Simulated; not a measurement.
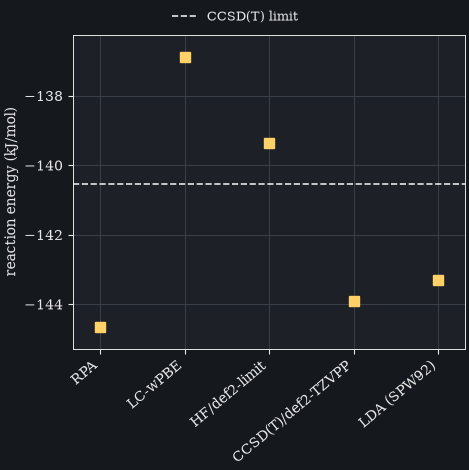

Electronic reaction energy of C₂H₇BO (BCCO) + CH₆FGeN ([CH3][GeH]([NH2])[F]) → CH₇BFGeN (B[NH][GeH]([CH3])[F]) + C₂H₆O (CCO) (SMILES in brackets) at several levels (functionals in def2-TZVPP unless a basis is named), isolated molecules at PBE0-D4 triple-zeta geometries, minima by their frequencies, no zero-point or thermal terms. The line is frozen-core CCSD(T) at the basis limit (MP2 extrapolated from triple and quadruple zeta, plus CCSD(T) less MP2 in a smaller set). RPA holds a correlation term that converges slowly with the basis, so part of the distance to the limit is basis error. The distance of CCSD(T)/def2-TZVPP to the limit includes basis error.

> What range do the values span, the line included?

From −144.7 kJ/mol (RPA) to −136.9 kJ/mol (LC-wPBE).

> Give the values.

```csv
level,kJ/mol,less CCSD(T) limit
RPA,−144.7,−4.1
LC-wPBE,−136.9,3.7
HF/def2-limit,−139.4,1.2
CCSD(T)/def2-TZVPP,−143.9,−3.4
LDA (SPW92),−143.3,−2.8
CCSD(T) limit,−140.5,0.0
```

Caveats: no scalar relativity up to krypton; outer-core shells are correlated without core-valence functions, which makes the correlated values less sure; one conformer of each flexible molecule.
